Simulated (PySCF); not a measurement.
# BSi2H2O4F3: EPR calculation

- system: BSi2H2O4F3, multiplicity 3, SMILES OB(O)O[Si]O[Si](F)(F)F
- method: UKS BHandHLYP, IGLO-III on B F O Si, pcH-1 on H, non-relativistic, mean-field spin-orbit, GIAO (PySCF 2.14.0)

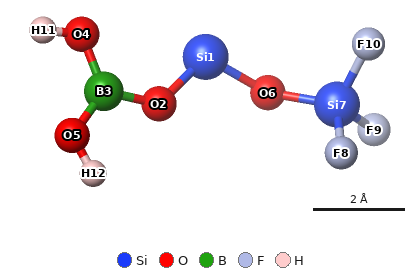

Fig. 1: The structure as given in the input (ball-and-stick view, seen at a tilt; atoms are numbered from 1 in the order of the input).

**Key numbers**

```tsv
quantity	value
outcome	converged
total energy	−1205.916376 hartree
⟨S²⟩	2.003
isotropic g	2.0005
hardware	1 CPU thread, shared host
wall time	5.1 min
peak memory	1.7 GiB
```

**Input**
```
{"job": {"kind": "epr", "xc": "BHandHLYP"}, "charge": 0, "multiplicity": 3}
Si     0.668279    -0.726466    -0.512098
O     -0.865181    -0.062400    -0.620347
B     -1.557728     0.306594    -1.746636
O     -0.974846     0.124393    -2.961242
O     -2.801883     0.844008    -1.640296
O      1.095253    -1.050975     1.080998
Si     1.921083    -0.387266     2.302343
F      1.109221     0.807256     2.976811
F      2.196039    -1.490319     3.416223
F      3.321761     0.193795     1.808770
H     -1.538250     0.412877    -3.685956
H     -3.086781     0.916447    -0.724070
```

The first line tells a small driver script what to run in PySCF; the rest is the geometry in Å.

Command:
```bash
OMP_NUM_THREADS=1 python <driver script> task.json out
```

**Output**
```
UKS, coarse grid
  cycle   1  E = -1205.58639342  |g| = 9.88e-01
  cycle   2  E = -1205.52747630  |g| = 1.12e+00
  cycle   3  E = -1205.91395525  |g| = 6.83e-02
  cycle   4  E = -1205.91538809  |g| = 4.69e-02
  cycle   5  E = -1205.91621796  |g| = 1.03e-02
  cycle   6  E = -1205.91629100  |g| = 2.48e-03
  cycle   7  E = -1205.91630181  |g| = 1.63e-03
  cycle   8  E = -1205.91630426  |g| = 7.45e-04
UKS, final grid
  cycle   1  E = -1205.91637599  |g| = 8.20e-04
  cycle   2  E = -1205.91637597  |g| = 1.04e-03
  cycle   3  E = -1205.91637633  |g| = 1.12e-04
  cycle   4  E = -1205.91637637  |g| = 5.55e-05
  cycle   5  E = -1205.91637637  |g| = 1.40e-05
E = -1205.91637637 Eh   <S^2> = 2.0032 (exact 2.0000)
g shifts (ppm)      1          2          3
  rmc          -188       -188       -188
  gc             51         26         44
  oz_so       -2844      -1875       -356
  total       -2981      -2038       -501
hyperfine (MHz)  atom isotope    a_iso     a_fc   dipolar eigenvalues
    0  29Si    -953.21    -954.79    -85.73      8.07     77.66
    1   17O     -29.72     -29.71    -15.83     -0.00     15.83
    2   11B      -3.34      -3.34     -1.14     -0.56      1.69
    3   17O      -0.21      -0.21     -0.74     -0.00      0.74
    4   17O      -0.84      -0.85     -1.00      0.14      0.86
    5   17O     -54.68     -54.67    -12.22      0.41     11.81
    6  29Si     -15.44     -15.46     -2.32      0.85      1.47
    7   19F       3.03       3.02     -2.76     -2.22      4.98
    8   19F       3.49       3.49     -2.64     -2.41      5.05
    9   19F      -1.56      -1.57     -1.46     -0.58      2.04
   10    1H      -0.45      -0.45     -1.26     -1.03      2.29
   11    1H      -0.42      -0.42     -1.46     -0.86      2.31
zero-field splitting (cm-1)  D = -0.1901  E = -0.0153  (spin-spin -0.2650, spin-orbit 0.0753)
```

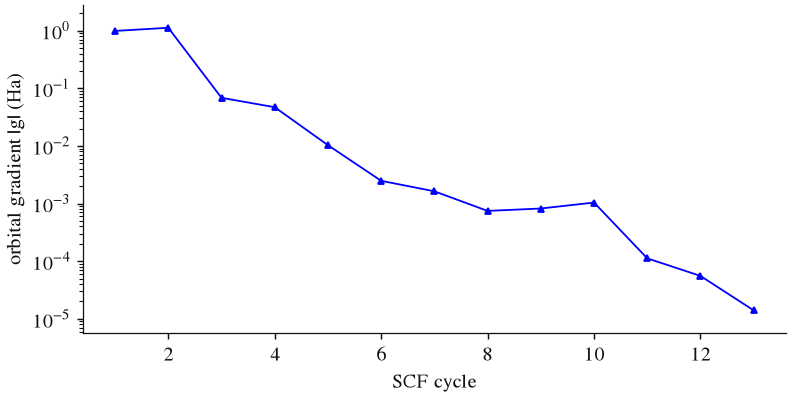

Fig. 2: Convergence of the self-consistent field: orbital gradient |g| against the SCF cycle. All cycles printed in the log are drawn one after another.

Hardware used: one thread of Arm Neoverse V2. The machine was shared with other jobs.
